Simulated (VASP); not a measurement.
Cu: workfunction calculation (part 1 of 2)

The run: workfunction calculation of Cu (slab, 9 atoms in the cell). Method and program: Kohn-Sham DFT of a periodic cell, LDA, VASP PAW LDA potentials, recommended (VASP 6.6.1).

The run did not end well.

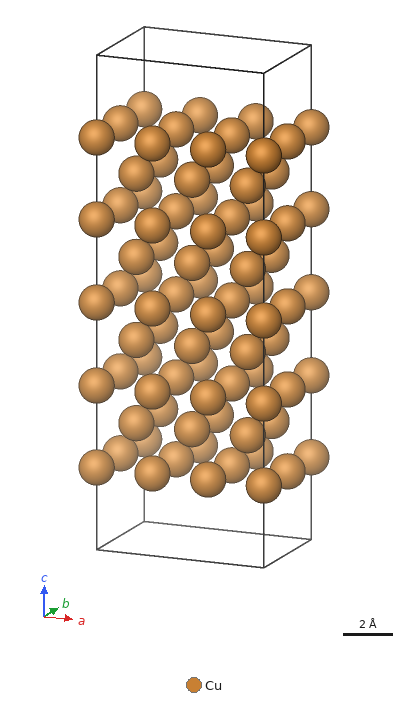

The structure (spheres-only view of the 3 × 2 repeat of the cell, with the vacuum cut short, seen slightly off an axis).

**What the run reported**

```tsv
quantity	value
outcome	ended with an error
hardware	8 threads of Intel Xeon (Sapphire Rapids), 176 GiB of memory available, shared host
wall time	2.6 min (CPU time 20 min)
```

**What went wrong**

The run ended with an error. Further notes kept with the run: ELF: KPAR>1 not implemented, sorry. ---->  I REFUSE TO CONTINUE WITH THIS SICK JOB ... BYE!!! <----.

**INCAR**
```
PREC = Accurate ; ENCUT = 520
EDIFF = 1E-6 ; ISMEAR = 1
SIGMA = 0.2 ; LREAL = False
LASPH = True ; NELM = 80
ALGO = Normal ; ISIF = 2
LWAVE = False ; LCHARG = True
GGA = CA ; LELF = True
LVHAR = True ; LVACPOTAV = True
KPAR = 8
```

**KPOINTS**
```
Automatic mesh
0
Gamma
  18 18 1
```

**POSCAR**
```
Cu                                      
1.0
    2.4911371901      0.0000000000      0.0000000000
    0.0000000000      2.4911371901      0.0000000000
    0.0000000000      0.0000000000     29.0920000000
  Cu            
     9
Direct
     0.0000000000000000    0.0000000000000000    0.2588752832624603
     0.5000000000000000    0.5000000000000000    0.3176795233805868
     0.0000000000000000    0.0000000000000000    0.3785942677752487
     0.5000000000000000    0.5000000000000000    0.4393193300595241
     0.0000000000000000    0.0000000000000000    0.5000000000000000
     0.5000000000000000    0.5000000000000000    0.5606806699404758
     1.0000000000000000    0.0000000000000000    0.6214057322247514
     0.5000000000000000    0.5000000000000000    0.6823204766194132
     0.0000000000000000    0.0000000000000000    0.7411247167375398
```

Launched with:
```bash
cat potpaw_LDA.64/Cu/POTCAR > POTCAR
mpirun -np 8 vasp_std > vasp.out
```

**OSZICAR**
```
N       E                     dE             d eps       ncg     rms          rms(c)
DAV:   1     0.961162681162E+03    0.96116E+03   -0.43776E+04  6498   0.261E+03
DAV:   2     0.967826838950E+02   -0.86438E+03   -0.84084E+03  6490   0.505E+02
DAV:   3    -0.429393139735E+02   -0.13972E+03   -0.13035E+03  6602   0.249E+02
DAV:   4    -0.493175170606E+02   -0.63782E+01   -0.62974E+01  7147   0.745E+01
DAV:   5    -0.494840161287E+02   -0.16650E+00   -0.16616E+00  8128   0.105E+01    0.235E+01
DAV:   6    -0.439885930998E+02    0.54954E+01   -0.93936E+01  7313   0.141E+02    0.111E+01
DAV:   7    -0.410192104055E+02    0.29694E+01   -0.19027E+01  7747   0.963E+01    0.419E+00
DAV:   8    -0.408632199844E+02    0.15599E+00   -0.59279E+00  8466   0.638E+01    0.137E+00
DAV:   9    -0.408782075542E+02   -0.14988E-01   -0.12054E+00  9234   0.239E+01    0.197E+00
DAV:  10    -0.408709240907E+02    0.72835E-02   -0.54055E-01  7344   0.175E+01    0.142E+00
DAV:  11    -0.408436779978E+02    0.27246E-01   -0.12952E-01  8077   0.439E+00    0.410E-01
DAV:  12    -0.408408397152E+02    0.28383E-02   -0.12742E-02 11383   0.273E+00    0.263E-01
DAV:  13    -0.408402886172E+02    0.55110E-03   -0.14627E-02  7583   0.228E+00    0.147E-01
DAV:  14    -0.408403190281E+02   -0.30411E-04   -0.33757E-03  7422   0.116E+00    0.133E-01
DAV:  15    -0.408400008275E+02    0.31820E-03   -0.43549E-03  7465   0.104E+00    0.766E-02
DAV:  16    -0.408400230961E+02   -0.22269E-04   -0.10127E-03  7299   0.673E-01    0.339E-02
DAV:  17    -0.408401056871E+02   -0.82591E-04   -0.12790E-04  7487   0.269E-01    0.232E-02
DAV:  18    -0.408401815623E+02   -0.75875E-04   -0.12149E-04  8427   0.219E-01    0.184E-02
DAV:  19    -0.408402271295E+02   -0.45567E-04   -0.42739E-05  7610   0.170E-01    0.164E-02
DAV:  20    -0.408402411098E+02   -0.13980E-04   -0.15574E-05  7401   0.686E-02    0.319E-03
DAV:  21    -0.408402690362E+02   -0.27926E-04   -0.14853E-05  6778   0.473E-02    0.719E-03
DAV:  22    -0.408402797125E+02   -0.10676E-04   -0.55783E-06  6956   0.527E-02    0.248E-03
DAV:  23    -0.408402882567E+02   -0.85441E-05   -0.18287E-06  4085   0.320E-02    0.859E-04
DAV:  24    -0.408402951907E+02   -0.69340E-05   -0.43340E-07  3979   0.162E-02    0.951E-04
DAV:  25    -0.408402995784E+02   -0.43878E-05   -0.31240E-07  3950   0.105E-02    0.567E-04
DAV:  26    -0.408403004781E+02   -0.89967E-06   -0.12404E-07  3904   0.380E-03
   1 F= -.40840300E+02 E0= -.40837387E+02  d E =-.874099E-02
```

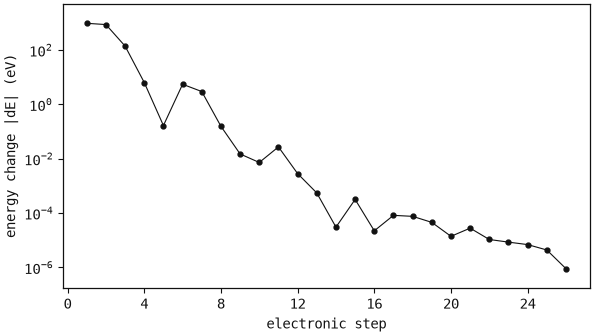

Convergence of the self-consistent field: energy change |dE| against the electronic step. It takes 26 electronic steps. The density is held fixed in the first few steps, and dE rises again when its update begins.

**Parts of OUTCAR**
```
PREC = Accurate
   ENCUT = 520
   EDIFF = 1E-6
   ISMEAR = 1
   LREAL = False
   LASPH = True
   NELM = 80
   ISIF = 2
   GGA = CA

 ion  position               nearest neighbor table
   1  0.000  0.000  0.259-   2 2.46   2 2.46   2 2.46   2 2.46
   2  0.500  0.500  0.318-   1 2.46   1 2.46   1 2.46   1 2.46   3 2.50   3 2.50   3 2.50   3 2.50

   3  0.000  0.000  0.379-   4 2.49   4 2.49   4 2.49   4 2.49   2 2.50   2 2.50   2 2.50   2 2.50

   4  0.500  0.500  0.439-   5 2.49   5 2.49   5 2.49   5 2.49   3 2.49   3 2.49   3 2.49   3 2.49

   5  0.000  0.000  0.500-   4 2.49   6 2.49   4 2.49   6 2.49   4 2.49   6 2.49   4 2.49   6 2.49

   6  0.500  0.500  0.561-   5 2.49   5 2.49   5 2.49   5 2.49   7 2.49   7 2.49   7 2.49   7 2.49

   7  0.000  0.000  0.621-   6 2.49   6 2.49   6 2.49   6 2.49   8 2.50   8 2.50   8 2.50   8 2.50

   8  0.500  0.500  0.682-   9 2.46   9 2.46   9 2.46   9 2.46   7 2.50   7 2.50   7 2.50   7 2.50

   9  0.000  0.000  0.741-   8 2.46   8 2.46   8 2.46   8 2.46

  LATTYP: Found a simple tetragonal cell.
 ALAT       =     2.4911371901
 C/A-ratio  =    11.6782006690

  Lattice vectors:

 A1 = (   2.4911371901,   0.0000000000,   0.0000000000)
 A2 = (   0.0000000000,   2.4911371901,   0.0000000000)
 A3 = (   0.0000000000,   0.0000000000,  29.0920000000)

Analysis of symmetry for initial positions (statically):
=====================================================================
 Subroutine PRICEL returns:
 Original cell was already a primitive cell.

 Routine SETGRP: Setting up the symmetry group for a
 simple tetragonal supercell.

 Subroutine GETGRP returns: Found 16 space group operations
 (whereof 16 operations were pure point group operations)
 out of a pool of 16 trial point group operations.

The static configuration has the point symmetry D_4h.

Analysis of symmetry for dynamics (positions and initial velocities):
=====================================================================
 Subroutine PRICEL returns:
 Original cell was already a primitive cell.

 Routine SETGRP: Setting up the symmetry group for a
 simple tetragonal supercell.

 Subroutine GETGRP returns: Found 16 space group operations
 (whereof 16 operations were pure point group operations)
 out of a pool of 16 trial point group operations.

The dynamic configuration has the point symmetry D_4h.

 Subroutine INISYM returns: Found 16 space group operations
 (whereof 16 operations are pure point group operations),
 and found     1 'primitive' translations

----------------------------------------------------------------------------------------

                                     Primitive cell

  volume of cell :     180.5381

  direct lattice vectors                    reciprocal lattice vectors
     2.491137190  0.000000000  0.000000000     0.401423095  0.000000000  0.000000000
     0.000000000  2.491137190  0.000000000     0.000000000  0.401423095  0.000000000
     0.000000000  0.000000000 29.092000000     0.000000000  0.000000000  0.034373711

  length of vectors
     2.491137190  2.491137190 29.092000000     0.401423095  0.401423095  0.034373711

  position of ions in fractional coordinates (direct lattice)
     0.000000000  0.000000000  0.258875283
     0.500000000  0.500000000  0.317679523
     0.000000000  0.000000000  0.378594268
     0.500000000  0.500000000  0.439319330
     0.000000000  0.000000000  0.500000000
     0.500000000  0.500000000  0.560680670
     0.000000000  0.000000000  0.621405732
     0.500000000  0.500000000  0.682320477
     0.000000000  0.000000000  0.741124717

  ion indices of the primitive-cell ions
   primitive index   ion index
                 1           1
                 2           2
                 3           3
                 4           4
                 5           5
                 6           6
                 7           7
                 8           8
                 9           9

----------------------------------------------------------------------------------------

 KPOINTS: Automatic mesh

Automatic generation of k-mesh.
 Grid dimensions read from file:
 generate k-points for:   18   18    1

 Generating k-lattice:

  Cartesian coordinates                     Fractional coordinates (reciprocal lattice)
     0.022301283  0.000000000  0.000000000     0.055555556  0.000000000  0.000000000
     0.000000000  0.022301283  0.000000000     0.000000000  0.055555556  0.000000000
     0.000000000  0.000000000  0.034373711     0.000000000  0.000000000  1.000000000

  Length of vectors
     0.022301283  0.022301283  0.034373711

  Shift w.r.t. Gamma in fractional coordinates (k-lattice)
     0.000000000  0.000000000  0.000000000

 Subroutine IBZKPT returns following result:
 ===========================================

 Found     55 irreducible k-points:

 Following reciprocal coordinates:
            Coordinates               Weight
  0.000000  0.000000  0.000000      1.000000
  0.055556  0.000000  0.000000      4.000000
  0.111111  0.000000  0.000000      4.000000
  0.166667  0.000000  0.000000      4.000000
  0.222222  0.000000  0.000000      4.000000
  0.277778  0.000000  0.000000      4.000000
  0.333333  0.000000  0.000000      4.000000
  0.388889  0.000000  0.000000      4.000000
  0.444444  0.000000  0.000000      4.000000
  0.500000  0.000000  0.000000      2.000000
  0.055556  0.055556  0.000000      4.000000
  0.111111  0.055556  0.000000      8.000000
  0.166667  0.055556  0.000000      8.000000
  0.222222  0.055556  0.000000      8.000000
  0.277778  0.055556  0.000000      8.000000
  0.333333  0.055556  0.000000      8.000000
  0.388889  0.055556  0.000000      8.000000
  0.444444  0.055556  0.000000      8.000000
  0.500000  0.055556  0.000000      4.000000
  0.111111  0.111111  0.000000      4.000000
  0.166667  0.111111  0.000000      8.000000
  0.222222  0.111111  0.000000      8.000000
  0.277778  0.111111  0.000000      8.000000
  0.333333  0.111111  0.000000      8.000000
 [... further k-points ...]
   k-points           NKPTS =     55   k-points in BZ     NKDIM =     55   number of bands    NBANDS=     59
   number of dos      NEDOS =    301   number of ions     NIONS =      9
   total plane-waves  NPLWV =  86400
   dimension x,y,z NGX =    20 NGY =   20 NGZ =  216
   dimension x,y,z NGXF=    40 NGYF=   40 NGZF=  432
   ions per type =               9
   NGX,Y,Z   is equivalent  to a cutoff of  13.35, 13.35, 12.34 a.u.
   NGXF,Y,Z  is equivalent  to a cutoff of  26.69, 26.69, 24.69 a.u.
 SYSTEM =  unknown system
   PREC   = accura    normal or accurate (medium, high low for compatibility)
   ISTART =      0    job   : 0-new  1-cont  2-samecut
   ICHARG =      2    charge: 1-file 2-atom 10-const
   ISPIN  =      1    spin polarized calculation?
   LNONCOLLINEAR =      F non collinear calculations
   LSORBIT =      F    spin-orbit coupling
   LASPH  =      T    aspherical Exc in radial PAW
   ENCUT  =  520.0 eV  38.22 Ry    6.18 a.u.   4.63  4.63 54.09*2*pi/ulx,y,z
   NELM   =     80;   NELMIN=  2; NELMDL= -5     # of ELM steps
   EDIFF  = 0.1E-05   stopping-criterion for ELM
   LREAL  =      F    real-space projection
   EDIFFG = 0.1E-04   stopping-criterion for IOM
   NSW    =      0    number of steps for IOM
   IBRION =     -1    ionic relax: 0-MD 1-quasi-New 2-CG
   NFREE  =      0    steps in history (QN), initial steepest desc. (CG)
   ISIF   =      2    stress and relaxation
   ISYM   =      2    0-nonsym 1-usesym 2-fastsym
   POTIM  = 0.5000    time-step for ionic-motion
   TEBEG  =    0.0;   TEEND  =   0.0 temperature during run
   PSTRESS=    0.0 pullay stress
   NELECT =      99.0000    total number of electrons
   NUPDOWN=      -1.0000    fix difference up-down
   EMIN   =  10.00;   EMAX   =-10.00  energy-range for DOS
   EFERMI =   0.00;   METHOD = LEGACY
   ISMEAR =     1;   SIGMA  =   0.20  broadening in eV -4-tet -1-fermi 0-gaus
   EFERMI_NEDOS =   21; number of points for ismear=-14 and -15
   IALGO  =     38    algorithm
   IMIX   =      4    mixing-type and parameters
     AMIX     =   0.40;   BMIX     =  1.00
     AMIX_MAG =   1.60;   BMIX_MAG =  1.00
  volume/ion in A,a.u.               =      20.06       135.37
  Fermi-wavevector in a.u.,A,eV,Ry     =   1.339976  2.532187 24.429737  1.795535
  Thomas-Fermi vector in A             =   2.468325
   LORBIT       =      0    0 simple, 1 ext, 2 COOP (PROOUT), +10 PAW based schemes
   GGA     = CA    functional components
   LHFCALC =     F    Hartree Fock is set to
   AEXX    =    0.0000 exact exchange contribution
   IVDW    =     0    specifies the selected vdW correction
   LEPSILON=     F    determine dielectric tensor
   LRPA    =     F    only Hartree local field effects (RPA)
 non-spin polarized calculation
 Methfessel and Paxton  Order N= 1 SIGMA  =   0.20
  energy-cutoff  :      520.00
  volume of cell :      180.54
 maximum number of plane-waves:      4949
 NGX is ok and might be reduce to    20
   NGX =  9   NGY =  9   NGZ =109

 number of electron      99.0000108 magnetization

 Free energy of the ion-electron system (eV)
  ---------------------------------------------------
  ext. energy  EPLUGINS =         0.00000000
  ---------------------------------------------------
  free energy    TOTEN  =       -40.84030048 eV

  energy without entropy =      -40.83155949  energy(sigma->0) =      -40.83738682

 E-fermi :   2.3570     XC(G=0):  -8.0850     alpha+bet : -7.8770

 val. band max:        2.3561193060   @ k =   0.5000   0.1667   0.0000
 cond. band min:       2.3606838051   @ k =   0.4444   0.2222   0.0000
 fundamental gap:      0.0045644991
 Fermi energy:         2.3569933561
```
